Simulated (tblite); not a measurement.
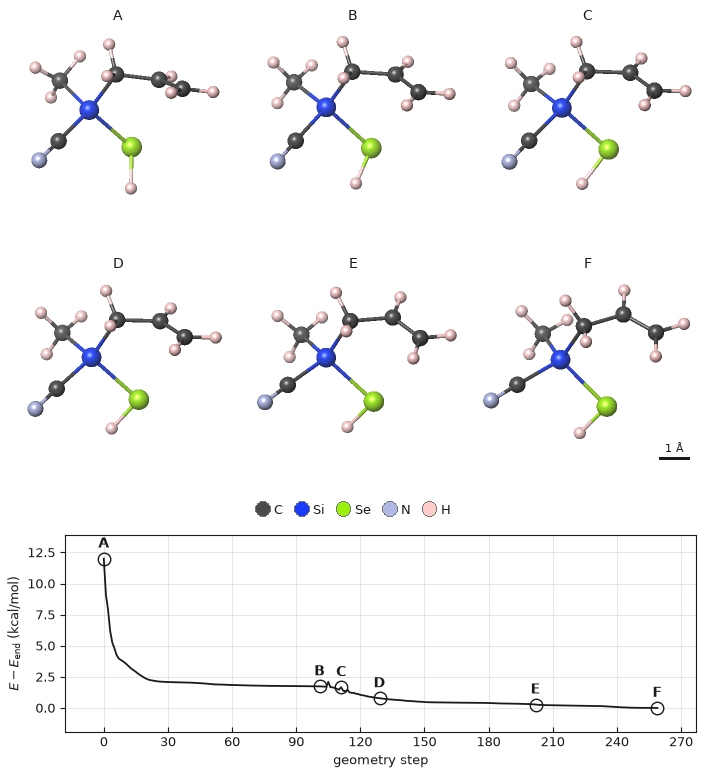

Frames of a relaxation of C5H9NSeSi, marked on the history of the run. The picture is a ball-and-stick view, seen at a tilt.

Method: GFN2-xTB geometry optimisation, gas phase (tblite). 

### Describe the path.

An H atom moves most after the best rigid fit: 1.36 Å. Largest moves by element: H 1.36 Å, Se 1.04 Å, N 0.71 Å, C 0.57 Å, Si 0.23 Å. Near-neighbour distances that change, for instance: H–Se 1.539 → 1.436 Å, C–Si 1.811 → 1.877 Å, C–Si 1.873 → 1.915 Å, C–H 1.128 → 1.087 Å. Bond angles that change, for instance: Si–Se–H 107.0° → 94.8°, C–Si–C 106.6° → 114.5°, C–C–H 115.4° → 122.1°. Among other motions, groups turn about Se–Si by about 60°, C–Si by about 50°, C–C by about 20°. Over 259 geometry steps the energy falls by 12.0 kcal/mol. The run took 2.3 s on 1 thread of Arm Neoverse V1, on a shared host. From step 0 to 101: an H atom moves most (0.59 Å), energy −10.3 kcal/mol. From step 101 to 111: an H atom moves most (0.49 Å), energy −0.07 kcal/mol. From step 111 to 129: an H atom moves most (0.29 Å), energy −0.90 kcal/mol. From step 129 to 202: an H atom moves most (0.47 Å), energy −0.50 kcal/mol. From step 202 to 259: an H atom moves most (0.52 Å), energy −0.27 kcal/mol.
